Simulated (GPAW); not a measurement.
# Electron transmission: In chain with one Fe atom in line

The transmission of an In chain with one Fe atom in line, at zero bias (PBE in GPAW, DZP basis). The grey steps count the channels that the perfect lead has open at each energy, the most that could pass. The atoms stand where they were built, without relaxation. Spin–orbit coupling is left out.

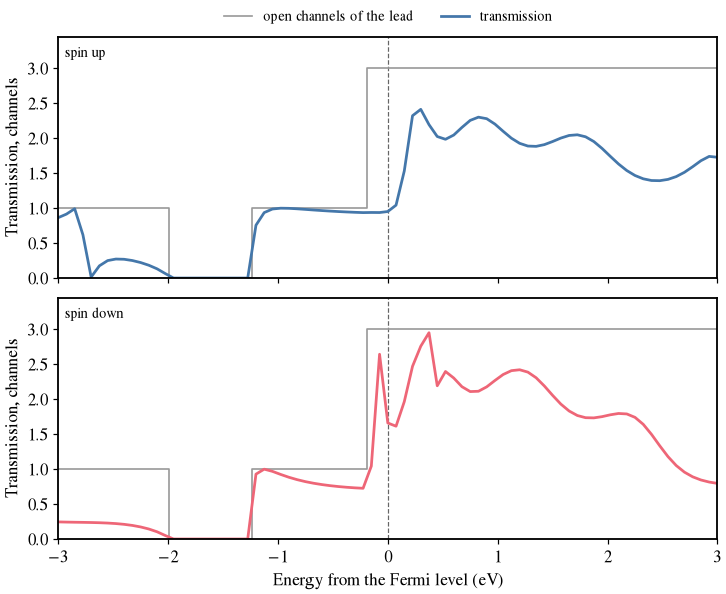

At the Fermi level 0.951 of three spin-up and 1.66 of three spin-down channels get through, together 1.31 G₀ (G₀ = 2e²/h, both spins of one channel) at low temperature; averaged over the energies that count at 300 K it is 1.40 G₀. From −1.1 to −0.5 eV for spin up over 95 % of what the lead offers passes. The leads are straight, evenly spaced chains, which a free chain of such atoms needn't be.

Values given without a source come from calculations.

The run (GPAW, transmission, PBE, LCAO, spin-polarised, In10Fe, 11 atoms, k-mesh 1×1×3, basis dzp, transverse mesh 1×1) took 6.2 min on 1 thread of Arm Neoverse V2, shared host.
